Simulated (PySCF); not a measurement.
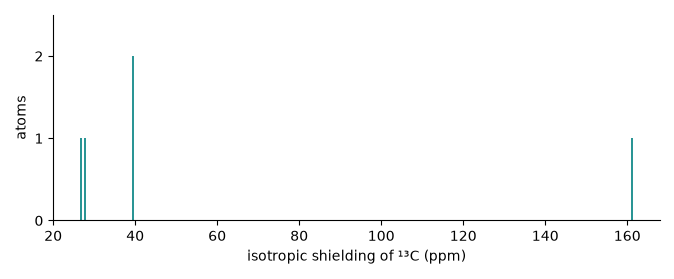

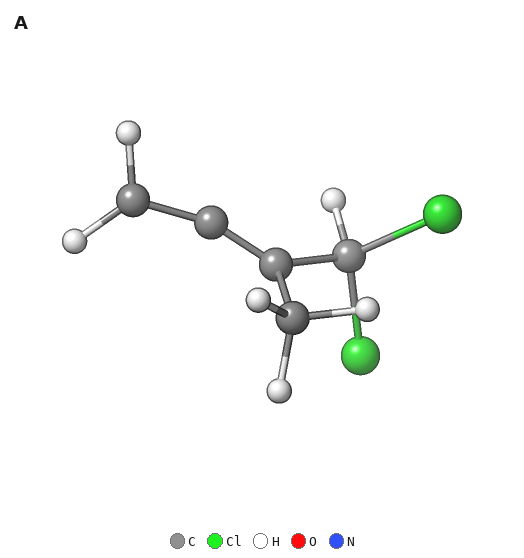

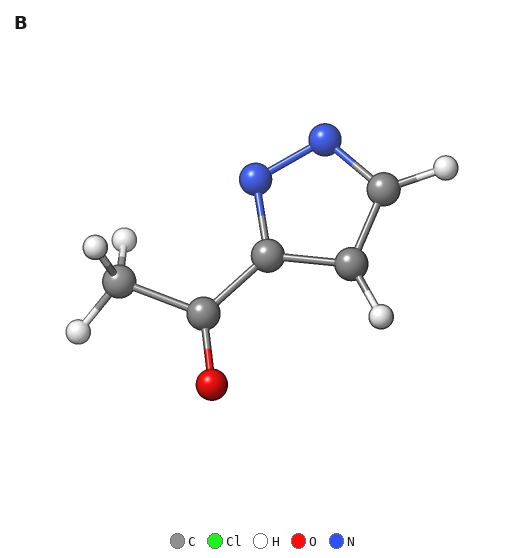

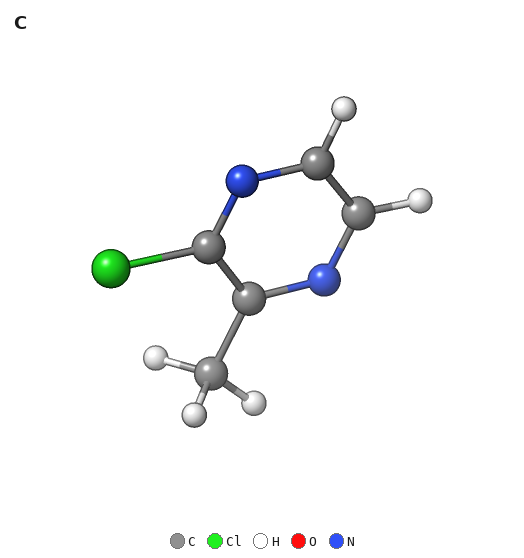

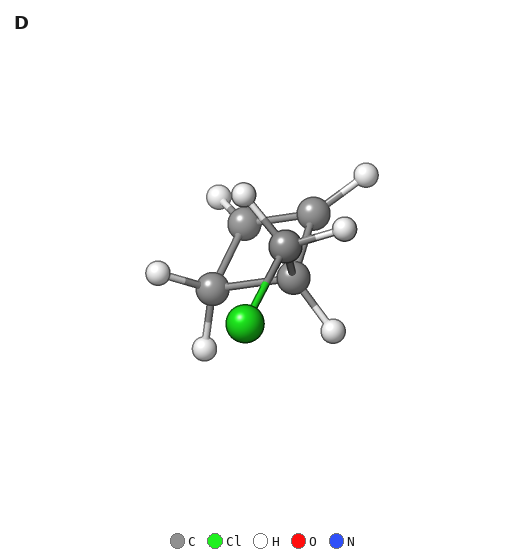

The sticks are computed shieldings of one of the molecules, for one fixed geometry (GFN2-xTB) with near-equal lines merged to their mean. Low shielding means a high chemical shift. Method: GIAO PBE0/pcSseg-1 NMR shielding, non-relativistic, gas phase (PySCF 2.14.0).

> Match the spectrum to a structure.

C, `Cc1nccnc1Cl`. Its 5 C atoms give lines at 26.7, 27.8, 39.6 (2 atoms), 161.2 ppm.

Timing: 4 timed runs behind this (PBE0/pcSseg-1 NMR shielding; inputs of 13 atoms) took 15 to 24 s of wall time each, on one thread (processor not recorded).
